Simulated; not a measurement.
## YAs (model cell, started as wurtzite): phonons and vibrational spectra

How does YAs (model cell, started as wurtzite) vibrate, and is this structure a minimum?

Main program and level: unnamed code; DFT PBEsol, scalar-relativistic, plane waves, PAW; PAW set soft_1.

The structure was built from a prototype and need not be the compound's stable phase.

## 1. The structure

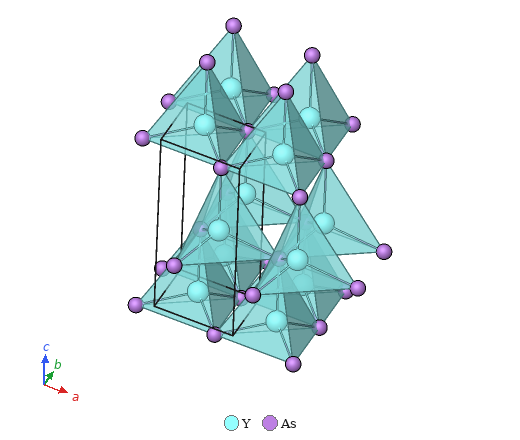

The starting structure, seen slightly off an axis (yttrium teal, arsenic purple). 2×2×1 cells are drawn. Some periodic images of atoms are drawn too.

## 2. Relaxation, k-mesh 6×6×4, smearing width 0.02 eV

Harmonic phonons are second derivatives at a point where the forces vanish, and they are wanted at zero stress, so atoms and cell are relaxed first.

input.yaml reads:

```yaml
crystal:
  lattice:
    - [4.52829, 0.0, 0.0]
    - [-2.26415, 3.92161, 0.0]
    - [0.0, 0.0, 7.3947]
  atoms:
    - { symbol: "Y", position: [0.333333, 0.666667, 0.0] }
    - { symbol: "Y", position: [0.666667, 0.333333, 0.5] }
    - { symbol: As, position: [0.333333, 0.666667, 0.375] }
    - { symbol: As, position: [0.666667, 0.333333, 0.875] }
kpoints:
  mp_grid: { grid: [6, 6, 4] }
hamiltonian:
  xc: pbesol
  pseudopotentials: { kind: paw, paw: { folder: soft_1 }, xc_functional: pbe }
scf:
  occupations: { method: gaussian, width: 0.02 }
output:
  forces: true
  stress: true
  eigenvalues: true
relax:
  adjacent_minimum: "off"
  f_tol: 0.005
  max_steps: 80
  cell: { stress_tol: 0.05 }
```

Started as:

```bash
> dft run input.yaml --threads 4 --pin off --max-ram 10240MiB --backend cpu --events-out ev --progress --plain --runs-dir out
```

Numbers of over 12 decimals in the logs are rounded to 6 here.

Output:

```text
Warning: the atoms were moved onto the symmetric positions of the space group found under crystal.symmetry.tolerance 1.0e-5 (fractional; no operation is sought that the atoms, as they stand in a round, miss by more than twice it, and no atom is moved by as much as it), and the run uses the moved positions. Before a round's move an operation carried an atom to 4.53e-6 Å from where it should land, the largest such dist [...]
Engine: dft, aarch64-unknown-linux-gnu
Pseudopotentials: kind: paw
Pseudopotential: Y, paw, valence charge 11, recommended cutoff 420 eV (normal), soft_1/Y.paw
Pseudopotential: As, paw, valence charge 15, recommended cutoff 420 eV (normal), soft_1/As.paw
Functional definition: PBEsol
  exchange = pbesol_x
  correlation = pbesol_c
Crystal: 4 atoms, lattice volume = 131.316 Å³
Basis set: ecut = 420 eV, 2539 PW (Γ), exchange–correlation on 64×64×100 points (8 copies of the dense FFT grid, shifted against one another)
Bands: 32, of which v1, the nominal top of the filled ones, is band 26 counted from 1 (25 counted from 0)
Symmetry: 12 space group operations
Space group: P63mc (ITA 186), of the structure as read, at distance tolerance 5.1e-5 Å
k-points: 21 of 144 (time reversal used)
Non-local potential: Y, projectors of the file, l = 0: 3, l = 1: 2, l = 2: 2, l = 3: 1
Non-local potential: As, projectors of the file, l = 0: 2, l = 1: 2, l = 2: 3, l = 3: 1
PAW form: soft (Blöchl's): semilocal exchange-correlation on the pseudo side does not see the compensation charge
PAW frozen core: Y, regenerated for the run's functional, and the local potential with it (the file was generated under x = pbe(κ = 0.804, μ = 0.219515), c = pbe(β = 0.066725))
PAW frozen core: As, regenerated for the run's functional, and the local potential with it (the file was generated under x = pbe(κ = 0.804, μ = 0.219515), c = pbe(β = 0.066725))
PAW one-centre angular grid: Y, 590 points (default); XC on 64 Gauss nodes
PAW one-centre angular grid: As, 590 points (default); XC on 64 Gauss nodes
Initial density: superposition of atomic densities (chi_scale 0.1, normalization cell, long waves kept (reshape's long-wave potential 0.00 eV rms))
Initial wavefunctions: pseudopotential atomic-orbital guess
Functional: x = pbesol(κ = 0.804, μ = 0.123457), c = pbesol(β = 0.046)
SCF iter   1: F=—  HF=-17220.720673 eV  |F-HF|=—  |Δ(HF+E_count)|=         —  Δρ=3.48e-2  dr2=1.56e0  ethr=3.10e-3  ⟨swp⟩=5.5  Hψ=2435  notcnv=0
preconditioner: auto → Resta (q_TF=auto, 2.338 Å⁻¹)  ε∞=5.6  [insulator: Δε(μ)=1.813 eV  Ē_g=6.015 eV  σ=0.020 eV  W_gap=1.00  n_scr=34 (ndim 8)  ℏωp=13.0 eV  f_vac=0.000  D(μ)=0.00/eV (n_scr^D=0)  ε∞_Penn≈5.6]
SCF iter   2: F=—  HF=-17220.408043 eV  |F-HF|=—  |Δ(HF+E_count)|=   3.13e-1  Δρ=2.00e-2  dr2=6.01e-1  ethr=2.99e-3  ⟨swp⟩=2.0  Hψ=934  notcnv=0  defer=32
SCF iter   3: F=—  HF=-17220.272513 eV  |F-HF|=—  |Δ(HF+E_count)|=   1.36e-1  Δρ=3.05e-3  dr2=1.90e-2  ethr=1.16e-3  ⟨swp⟩=2.9  Hψ=1080  notcnv=0  defer=32
SCF iter   4: F=—  HF=-17220.265925 eV  |F-HF|=—  |Δ(HF+E_count)|=   6.59e-3  Δρ=1.92e-3  dr2=6.34e-3  ethr=3.65e-5  ⟨swp⟩=3.0  Hψ=1293  notcnv=0  defer=32
SCF iter   5: F=—  HF=-17220.267312 eV  |F-HF|=—  |Δ(HF+E_count)|=   1.39e-3  Δρ=6.28e-4  dr2=9.19e-4  ethr=1.22e-5  ⟨swp⟩=3.0  Hψ=1145  notcnv=0  defer=32
SCF iter   6: F=—  HF=-17220.267972 eV  |F-HF|=—  |Δ(HF+E_count)|=   6.60e-4  Δρ=1.38e-4  dr2=4.52e-5  ethr=1.77e-6  ⟨swp⟩=2.0  Hψ=795  notcnv=0  defer=32
SCF iter   7: F=—  HF=-17220.268031 eV  |F-HF|=—  |Δ(HF+E_count)|=   5.90e-5  Δρ=2.76e-5  dr2=1.78e-6  ethr=8.68e-8  ⟨swp⟩=2.0  Hψ=1166  notcnv=0  defer=32
SCF iter   8: F=-17220.268033 eV  HF=-17220.268033 eV  |F-HF|=4.34e-8  |Δ(HF+E_count)|=   1.57e-6  Δρ=5.92e-6  dr2=6.90e-8  ethr=1.92e-10  ⟨swp⟩=9.0  Hψ=3581  notcnv=0
SCF 1 converged in 8 iterations: F = -17220.268033 eV  dr2 = 6.90e-8
  greatest PAW one-centre occupation: 0.999 electrons in one spin orbital (limit 2), on the As atom at site 2 (counted from 0), in its partial waves of l = 2
relax step   1: F+E_penalty+E_count = -17220.26803270 eV  Δ(F+E_penalty+E_count) = +0.000e0 eV  max|allowed force component| = 1.607e-1 eV/Å  Δτ_max = 0.0000 Å  P = -0.692 GPa  Ω = 131.316 Å³  (8 SCF iters, dr2 threshold 1.00e-7 eV, accepted)
Crystal: 4 atoms, lattice volume = 127.664 Å³
Basis set: ecut = 420 eV, 2489 PW (Γ), exchange–correlation on 64×64×100 points (8 copies of the dense FFT grid, shifted against one another)
Initial density: handed on by an earlier stage of this run
Initial wavefunctions: those handed on with the density
iter 1 solved again at ethr=5.78e-5 eV; its pass at ethr=3.10e-3 eV (dr2=3.00e-2 eV) is discarded
SCF iter   1: F=—  HF=-17220.389969 eV  |F-HF|=—  |Δ(HF+E_count)|=         —  Δρ=6.55e-3  dr2=3.01e-2  ethr=5.78e-5  ⟨swp⟩=2.2  Hψ=4657  notcnv=0
preconditioner: auto → Resta (q_TF=auto, 2.349 Å⁻¹)  ε∞=5.5  [insulator: Δε(μ)=1.876 eV  Ē_g=6.174 eV  σ=0.020 eV  W_gap=1.00  n_scr=22 (ndim 8)  ℏωp=13.1 eV  f_vac=0.050  D(μ)=0.00/eV (n_scr^D=0)  ε∞_Penn≈5.5]
SCF iter   2: F=—  HF=-17220.384141 eV  |F-HF|=—  |Δ(HF+E_count)|=   5.83e-3  Δρ=3.29e-3  dr2=7.31e-3  ethr=5.78e-5  ⟨swp⟩=3.7  Hψ=1318  notcnv=0
SCF iter   3: F=—  HF=-17220.384015 eV  |F-HF|=—  |Δ(HF+E_count)|=   1.26e-4  Δρ=6.64e-4  dr2=4.68e-4  ethr=1.41e-5  ⟨swp⟩=3.1  Hψ=1388  notcnv=0
SCF iter   4: F=—  HF=-17220.384240 eV  |F-HF|=—  |Δ(HF+E_count)|=   2.25e-4  Δρ=1.61e-4  dr2=6.72e-5  ethr=9.00e-7  ⟨swp⟩=2.0  Hψ=1218  notcnv=0
SCF iter   5: F=—  HF=-17220.384209 eV  |F-HF|=—  |Δ(HF+E_count)|=   3.11e-5  Δρ=7.60e-5  dr2=8.66e-6  ethr=1.29e-7  ⟨swp⟩=2.0  Hψ=1182  notcnv=0
SCF iter   6: F=—  HF=-17220.384214 eV  |F-HF|=—  |Δ(HF+E_count)|=   4.68e-6  Δρ=2.60e-5  dr2=1.11e-6  ethr=1.67e-8  ⟨swp⟩=2.0  Hψ=1194  notcnv=0
SCF iter   7: F=-17220.384214 eV  HF=-17220.384214 eV  |F-HF|=4.56e-8  |Δ(HF+E_count)|=   2.86e-7  Δρ=7.14e-6  dr2=5.77e-8  ethr=7.69e-10  ⟨swp⟩=7.1  Hψ=3346  notcnv=0
SCF 2 converged in 7 iterations: F = -17220.384214 eV  dr2 = 5.77e-8
relax step   2: F+E_penalty+E_count = -17220.38421401 eV  Δ(F+E_penalty+E_count) = -1.162e-1 eV  max|allowed force component| = 1.296e-1 eV/Å  Δτ_max = 0.0681 Å  P = +0.305 GPa  Ω = 127.664 Å³  energy of the carried Pulay correction = +1.970e-4 eV  (7 SCF iters, dr2 threshold 4.00e-7 eV, accepted)
Crystal: 4 atoms, lattice volume = 127.485 Å³
iter 1 solved again at ethr=9.20e-5 eV; its pass at ethr=3.10e-3 eV (dr2=4.78e-2 eV) is discarded
SCF iter   1: F=—  HF=-17220.598470 eV  |F-HF|=—  |Δ(HF+E_count)|=         —  Δρ=7.77e-3  dr2=4.82e-2  ethr=9.20e-5  ⟨swp⟩=2.0  Hψ=4946  notcnv=0
[...]
SCF iter   6: F=—  HF=-17220.588048 eV  |F-HF|=—  |Δ(HF+E_count)|=   6.78e-6  Δρ=3.12e-5  dr2=1.43e-6  ethr=1.88e-8  ⟨swp⟩=2.0  Hψ=1183  notcnv=0
SCF iter   7: F=-17220.588049 eV  HF=-17220.588049 eV  |F-HF|=2.47e-8  |Δ(HF+E_count)|=   5.44e-7  Δρ=7.60e-6  dr2=8.76e-8  ethr=7.69e-10  ⟨swp⟩=8.3  Hψ=3791  notcnv=0
SCF 3 converged in 7 iterations: F = -17220.588049 eV  dr2 = 8.76e-8
  greatest PAW one-centre occupation: 0.999 electrons in one spin orbital (limit 2), on the As atom at site 3 (counted from 0), in its partial waves of l = 2
relax step   3: F+E_penalty+E_count = -17220.58804893 eV  Δ(F+E_penalty+E_count) = -2.038e-1 eV  max|allowed force component| = 3.179e-1 eV/Å  Δτ_max = 0.0811 Å  P = -0.947 GPa  Ω = 127.485 Å³  energy of the carried Pulay correction = +2.069e-4 eV  (7 SCF iters, dr2 threshold 4.00e-7 eV, accepted)
[...]
relax step   4: F+E_penalty+E_count = -17220.88456648 eV  Δ(F+E_penalty+E_count) = -2.965e-1 eV  max|allowed force component| = 4.000e-1 eV/Å  Δτ_max = 0.0936 Å  P = -0.430 GPa  Ω = 122.275 Å³  energy of the carried Pulay correction = +4.982e-4 eV  (8 SCF iters, dr2 threshold 4.00e-7 eV, accepted)
[...]
relax step   5: F+E_penalty+E_count = -17221.25142112 eV  Δ(F+E_penalty+E_count) = -3.669e-1 eV  max|allowed force component| = 4.397e-1 eV/Å  Δτ_max = 0.1002 Å  P = -0.031 GPa  Ω = 117.931 Å³  energy of the carried Pulay correction = +7.505e-4 eV  (8 SCF iters, dr2 threshold 4.00e-7 eV, accepted)
[...]
relax step   6: F+E_penalty+E_count = -17221.43098083 eV  Δ(F+E_penalty+E_count) = -1.796e-1 eV  max|allowed force component| = 2.171e-1 eV/Å  Δτ_max = 0.1463 Å  P = +1.397 GPa  Ω = 114.958 Å³  energy of the carried Pulay correction = +9.282e-4 eV  (7 SCF iters, dr2 threshold 4.00e-7 eV, accepted)
[...]
relax step   7: F+E_penalty+E_count = -17221.41099071 eV  Δ(F+E_penalty+E_count) = +1.999e-2 eV  max|allowed force component| = 3.487e-2 eV/Å  Δτ_max = 0.0351 Å  P = -2.548 GPa  Ω = 121.961 Å³  energy of the carried Pulay correction = +5.162e-4 eV  (8 SCF iters, dr2 threshold 4.00e-7 eV, rejected (line search))
[...]
relax step   8: F+E_penalty+E_count = -17221.45944107 eV  Δ(F+E_penalty+E_count) = -2.846e-2 eV  max|allowed force component| = 4.492e-4 eV/Å  Δτ_max = 0.0271 Å  P = -0.141 GPa  Ω = 117.200 Å³  energy of the carried Pulay correction = +7.938e-4 eV  (10 SCF iters, accepted)
[...]
relax step   9: F+E_penalty+E_count = -17221.45962297 eV  Δ(F+E_penalty+E_count) = -1.819e-4 eV  max|allowed force component| = 4.341e-5 eV/Å  Δτ_max = 0.0001 Å  P = -0.003 GPa  Ω = 116.967 Å³  energy of the carried Pulay correction = +8.077e-4 eV  (4 SCF iters, dr2 threshold 2.00e-7 eV, accepted)
Basis set: ecut = 420 eV, 2293 PW (Γ), exchange–correlation on 72×72×80 points (8 copies of the dense FFT grid, shifted against one another)
Initial wavefunctions: pseudopotential atomic-orbital guess (no wavefunctions were taken with the density)
iter 1 solved again at ethr=6.47e-8 eV; its pass at ethr=3.10e-3 eV (dr2=3.36e-5 eV) is discarded
SCF iter   1: F=—  HF=-17221.460212 eV  |F-HF|=—  |Δ(HF+E_count)|=         —  Δρ=8.91e-5  dr2=1.03e-6  ethr=6.47e-8  ⟨swp⟩=3.3  Hψ=4401  notcnv=0
preconditioner: auto → Resta (q_TF=auto, 2.383 Å⁻¹)  ε∞=5.3  [insulator: Δε(μ)=0.307 eV  Ē_g=6.622 eV  σ=0.020 eV  W_gap=0.50  n_scr=22 (ndim 8)  ℏωp=13.7 eV  f_vac=0.084  D(μ)=0.78/eV (n_scr^D=0)  ε∞_Penn≈5.3]
SCF iter   2: F=—  HF=-17221.460236 eV  |F-HF|=—  |Δ(HF+E_count)|=   2.45e-5  Δρ=4.73e-5  dr2=3.54e-7  ethr=1.98e-9  ⟨swp⟩=2.0  Hψ=1177  notcnv=0
SCF iter   3: F=—  HF=-17221.460239 eV  |F-HF|=—  |Δ(HF+E_count)|=   2.95e-6  Δρ=1.39e-5  dr2=5.23e-8  ethr=6.80e-10  ⟨swp⟩=2.0  Hψ=837  notcnv=0
SCF iter   4: F=—  HF=-17221.460239 eV  |F-HF|=—  |Δ(HF+E_count)|=   2.53e-7  Δρ=1.92e-6  dr2=7.68e-9  ethr=1.01e-10  ⟨swp⟩=2.0  Hψ=1176  notcnv=0
SCF iter   5: F=—  HF=-17221.460239 eV  |F-HF|=—  |Δ(HF+E_count)|=   4.52e-9  Δρ=5.06e-7  dr2=5.35e-10  ethr=1.48e-11  ⟨swp⟩=2.0  Hψ=838  notcnv=0
SCF iter   6: F=-17221.460239 eV  HF=-17221.460239 eV  |F-HF|=0.00e0  |Δ(HF+E_count)|=  3.27e-10  Δρ=8.27e-8  dr2=8.70e-12  ethr=1.00e-12  ⟨swp⟩=3.0  Hψ=2558  notcnv=0
SCF 10 converged in 6 iterations: F = -17221.460239 eV  dr2 = 8.70e-12
relax step  10: F+E_penalty+E_count = -17221.46023927 eV  Δ(F+E_penalty+E_count) = -6.163e-4 eV  max|allowed force component| = 4.280e-5 eV/Å  Δτ_max = 0.0000 Å  P = +0.012 GPa  Ω = 116.967 Å³  stress off target by 2.37e-2 GPa  SCF on the basis re-selected at this cell (its energy is not comparable with the rows above)  (6 SCF iters)
basis re-selected at this cell: Δ(F+E_penalty+E_count) = -6.163e-4 eV, ΔP = +0.014 GPa vs the last step (what re-selecting the basis moved, of the pressure what is left beyond the Pulay correction that the steps carried, after the strain that the cell walked since its last selection, with what the two solves' SCF thresholds leave and, on support functions, any second-order correction that the steps lacked; it is no measure of the basis error at this ecutwfc). The dense FFT grid was sized anew with the basis: this SCF ran on 36×36×40 points, the steps before it on 32×32×50, so part of this shift can come from that change (see relax.cell in the input reference). [rest of the remark cut]
SCF converged after 6 iterations
Free energy (F): -17221.460239 eV
Harris-Foulkes:  -17221.460239 eV  (|F-HF|=0.00e0)
Internal energy: -17221.460083 eV  (E = F + TS)
E sigma→0 (E₀):  -17221.460161 eV
Entropy (-TS):   -0.000157 eV (-0.039 meV/atom)
Fermi energy:    7.951317 eV
--- Per-component energies (eV) ---
  E_band       = -773.897447
  E_kinetic    = 830.486215
  E_local      = -6086.446115  (includes V_loc(G=0)·N_el)
  E_nonlocal   = -729.089830
  E_hartree    = 3037.978988
  E_xc         = -496.830246
  E_vxc        = -560.399140  (∫ρ·V_xc dr)
  E_paw        = -9469.202697  (= ΣΔE_a)
  E_vpaw       = -304.406466  (= ΣTr[D̂ρ^β])
  E_aug_tail   = 0.000029  (compensation charges beyond the density's cutoff)
  E_ewald      = -4310.586835
  E_core_change = 2.230407  (= ΣΔE_core)
  E_smearing   = -0.000157  (= −TS)
  E_closure    = -0.000000  (closes the sum)
  Σ components = -17221.460239   (vs F -17221.460239, Δ=0.00e0)
--- Forces (eV/Å), atoms counted from 1 ---
  atom   1  Y      0.00000000     0.00000000    -0.00004281
  atom   2  Y      0.00000000    -0.00000000    -0.00004281
  atom   3  As    -0.00000000     0.00000000     0.00004279
  atom   4  As     0.00000000    -0.00000000     0.00004279
  max |Σ_I F_I| component: 4.17e-8 eV/Å
--- Stress (GPa, compression-positive) ---
        0.023693       0.000000       0.000000
        0.000000       0.023693       0.000000
        0.000000       0.000000      -0.012671
  P = ⅓ Tr σ = 0.0116 GPa (0.116 kbar)
--- Band table (eV; the first three rows and the last of 21) ---
  k-point 0: bands = [... 22 lower, 5.8862, 6.1923, 6.1923, 8.5782, 9.1379, 9.1379, 9.5712, 10.9442, ... 2 higher]
  k-point 1: bands = [... 22 lower, 5.8236, 6.0009, 6.0009, 6.7823, 9.7759, 9.7759, 9.8622, 11.6438, ... 2 higher]
  k-point 2: bands = [... 22 lower, 5.8033, 5.8033, 5.8033, 5.8033, 10.6429, 10.6429, 11.0839, 11.0839, ... 2 higher]
  k-point 20: bands = [... 22 lower, 5.9692, 5.9692, 6.5252, 6.5252, 9.3524, 9.3524, 11.2683, 11.2683, ... 2 higher]
--- Relaxed structure (9 steps of the walk, 8 accepted, 1 SCFs on fresh bases) ---
  F+E_penalty+E_count = -17221.46023927 eV   max|allowed force component| = 4.280e-5 eV/Å   (the final SCF, on the basis selected at the relaxed cell)
  cell:  # Å, volume = 116.9665 Å³
    - [4.872256, 3.106028527910741e-6, 0]
    - [-2.436130, 4.219496, 1.1221605733979876e-17]
    - [0, 2.1159777306786497e-17, 5.689458]
  atoms:
    - { symbol: Y, position: [0.333333, 0.666667, -0.062499] }
    - { symbol: Y, position: [0.666667, 0.333333, 0.437501] }
    - { symbol: As, position: [0.333333, 0.666667, 0.437499] }
    - { symbol: As, position: [0.666667, 0.333333, 0.937499] }
```

Run time: 31 s. Hardware: 4 threads of Arm Neoverse V1, shared host; peak memory 0.5 GiB.

Relaxation path:

```tsv
step	energy less that of the first step (eV)	largest force component (eV/Å)	pressure (GPa)	volume (Å³)
1	0.0000	0.1607	-0.69	131.32
2	-0.1162	0.1296	0.30	127.66
3	-0.3200	0.3179	-0.95	127.48
4	-0.6165	0.4000	-0.43	122.28
5	-0.9834	0.4397	-0.03	117.93
6	-1.1629	0.2171	1.40	114.96
7	-1.1430	0.0349	-2.55	121.96
8	-1.1914	0.0004	-0.14	117.20
9	-1.1916	0.0000	0.00	116.97
10*	-1.1922	0.0000	0.01	116.97
```

Relaxation steps marked * repeat the geometry before them on a plane-wave basis chosen anew for their cell, so energy and pressure can jump there. Relaxation step 7 was tried and not accepted.

The run keeps the 12 symmetry operations that it works with, so distortions that break them were not tested.

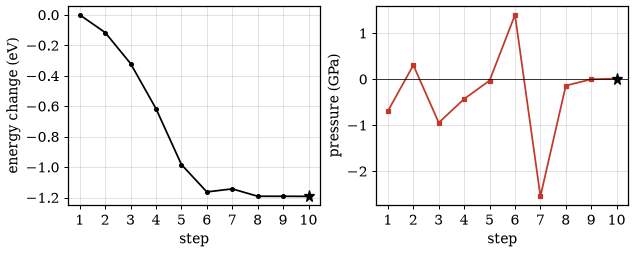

Energy and pressure along the relaxation. Stars mark steps on a basis chosen anew.

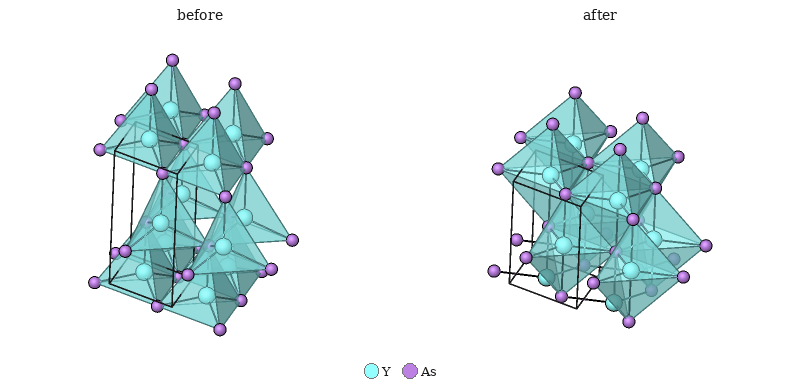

The structure before and after the relaxation, drawn at the same scale.

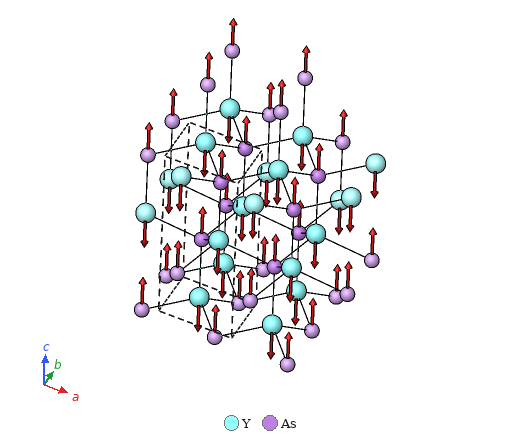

Displacements in the relaxation, exaggerated, measured against the changing cell; the longest in the cell stands for 0.36 Å. 2×2×1 cells are drawn. Some periodic images of atoms are drawn too.

```tsv
cell as run	before	after	change
a (Å)	4.528	4.872	+7.6 %
b (Å)	4.528	4.872	+7.6 %
c (Å)	7.395	5.689	-23.1 %
volume (Å³/atom)	32.83	29.24	-10.9 %
```

The atoms that moved most (Å, as changes of fractional coordinates times the final cell):

```tsv
atom	dx	dy	dz	length
As4	0.000	0.000	0.356	0.356
Y1	0.000	0.000	-0.356	0.356
Y2	0.000	0.000	-0.356	0.356
As3	0.000	0.000	0.356	0.356
```

Final coordinates:

```xyz
4
Lattice="4.8723 0.0000 0.0000 -2.4361 4.2195 0.0000 0.0000 0.0000 5.6895" Properties=species:S:1:pos:R:3 pbc="T T T"
Y     0.0000    2.8130   -0.3556
Y     2.4361    1.4065    2.4891
As    0.0000    2.8130    2.4891
As    2.4361    1.4065    5.3339
```

This step gave:

- pressure: 0.01157 GPa
- volume per atom: 29.24 Å³
- gap on the k-mesh: 0 eV

In this step the volume went from 32.83 to 29.24 Å³/atom.

## 3. Bringing the structure to rest, k-mesh 12×12×8, smearing width 0.1 eV

The relaxation is repeated from its end, on the mesh and smearing that suit the cell and gap now reached.

input.yaml, the sections that differ from step 2:

```yaml
crystal:
  lattice:
    - [4.8722556084, 3.106e-06, 0.0]
    - [-2.4361304941, 4.2194955776, 0.0]
    - [0.0, 0.0, 5.6894577587]
  atoms:
    - { symbol: "Y", position: [0.3333333333, 0.6666666667, -0.0624989946] }
    - { symbol: "Y", position: [0.6666666667, 0.3333333333, 0.4375010054] }
    - { symbol: As, position: [0.3333333333, 0.6666666667, 0.4374989946] }
    - { symbol: As, position: [0.6666666667, 0.3333333333, 0.9374989946] }
kpoints:
  mp_grid: { grid: [12, 12, 8] }
scf:
  occupations: { method: gaussian, width: 0.1 }
# hamiltonian, output, relax: as in step 2
```

Output:

```text
[...]
Crystal: 4 atoms, lattice volume = 116.967 Å³
Basis set: ecut = 420 eV, 2293 PW (Γ), exchange–correlation on 72×72×80 points (8 copies of the dense FFT grid, shifted against one another)
Bands: 32, of which v1, the nominal top of the filled ones, is band 26 counted from 1 (25 counted from 0)
Symmetry: 24 space group operations
[...]
--- Relaxed structure (3 steps of the walk, 3 accepted, 1 SCFs on fresh bases) ---
[...]
cell:  # Å, volume = 116.9133 Å³
    - [4.872941, 3.1064511816606515e-6, 0]
    - [-2.436473, 4.220089, 0]
    - [0, 0, 5.685271]
  atoms:
    - { symbol: Y, position: [0.333333, 0.666667, -0.062500] }
    - { symbol: Y, position: [0.666667, 0.333333, 0.437500] }
    - { symbol: As, position: [0.333333, 0.666667, 0.437500] }
    - { symbol: As, position: [0.666667, 0.333333, 0.937500] }
[key lines of the parts left out:]
SCF converged after 5 iterations
Free energy (F): -17221.467479 eV
Fermi energy:    8.043191 eV
P = ⅓ Tr σ = -0.0001 GPa (-0.001 kbar)
```

Run time: 24 s. Hardware: 4 threads; peak memory 0.67 GiB; 86 s of CPU time.

Little changed from the start: no atom moved by 0.005 Å and no cell edge by 0.1 %.

This step gave:

- pressure: -1.35e-4 GPa
- volume per atom: 29.23 Å³

In this step the volume went from 29.24 to 29.23 Å³/atom.

(Continued in part 2 of 2.)

[Logs are printed without paths, hosts, clocks, repeated set-up lines and the standing remarks that a program may print on its own settings, such as how far it seeks lower states.]

[Hosts, paths, dates, database ids (printed as entryN), source tags and the programs' standing remarks are cut or masked in the printed files.]
